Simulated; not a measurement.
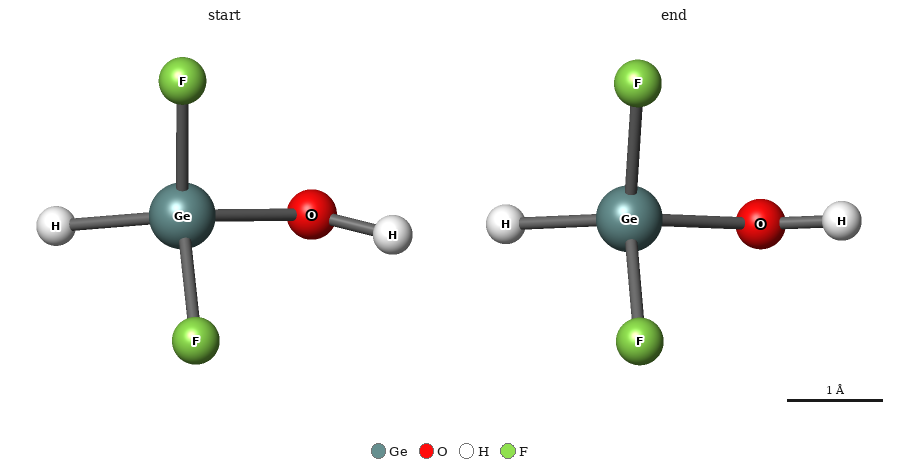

The structure of GeH$_{2}$OF$_{2}$ before (left) and after (right) a relaxation, at one scale.

The picture is a ball-and-stick view, seen at a tilt.

The run prepares the start of a later molecular dynamics calculation, from a guessed geometry.

Theory: RKS B3LYP-D4/def2-SVP.

The input:
```yaml
crystal:
  periodic: [false, false, false]
  atoms:
    - { symbol: Ge, position_ang: [0.0, 0.0, 0.0] }
    - { symbol: O, position_ang: [0.0, 0.0, 1.77] }
    - { symbol: H, position_ang: [-0.9095, -0.2814, 2.1071] }
    - { symbol: H, position_ang: [1.4616, 0.0, -0.5162] }
    - { symbol: F, position_ang: [-0.7913, 1.3709, -0.5594] }
    - { symbol: F, position_ang: [-0.7913, -1.3709, -0.5594] }
basis:
  gaussian: { orbitals: def2-SVP }
hamiltonian:
  xc: b3lyp
  dispersion: d4
relax:
  f_tol: 0.02
  max_steps: 40
output:
  orbitals: {}
```

Run as
```bash
dft run input.yaml --threads 1 --pin off --max-ram 2048MiB --backend cpu --events-out ev --progress --plain --runs-dir out
```

Describe what moved and what it gained.

The atom that moves furthest after the best rigid fit is H3 (0.15 Å). By element the largest moves are H 0.15 Å, O 0.10 Å, F 0.09 Å, Ge 0.06 Å. Near-neighbour distances that change, for instance: Ge1–F5 1.679 → 1.732 Å, O2–H3 1.010 → 0.968 Å, Ge1–H4 1.550 → 1.520 Å, Ge1–O2 1.770 → 1.751 Å. Among the angles between lasting bonds that change: F5–Ge1–F6 109.5° → 103.5°, Ge1–O2–H3 109.5° → 114.2°, H4–Ge1–F5 109.5° → 111.7°. After 7 accepted moves (9 points after the start) the energy has fallen by 17.6 kJ/mol. Largest force component: 2.9 eV/Å at the start, 0.0013 eV/Å at the end. The line search rejected the trial steps at points 3, 6 of the run, counted from 0. The forces were under the threshold at step 7 (counted from 0), but the run went on from there.

Run time: the B3LYP-D4/def2-SVP relaxation behind this (6 atoms in its input) took 55 s of wall time on one thread of Arm Neoverse N1, with a peak memory of 0.17 GiB. The host was shared with other jobs. The program was a development build.
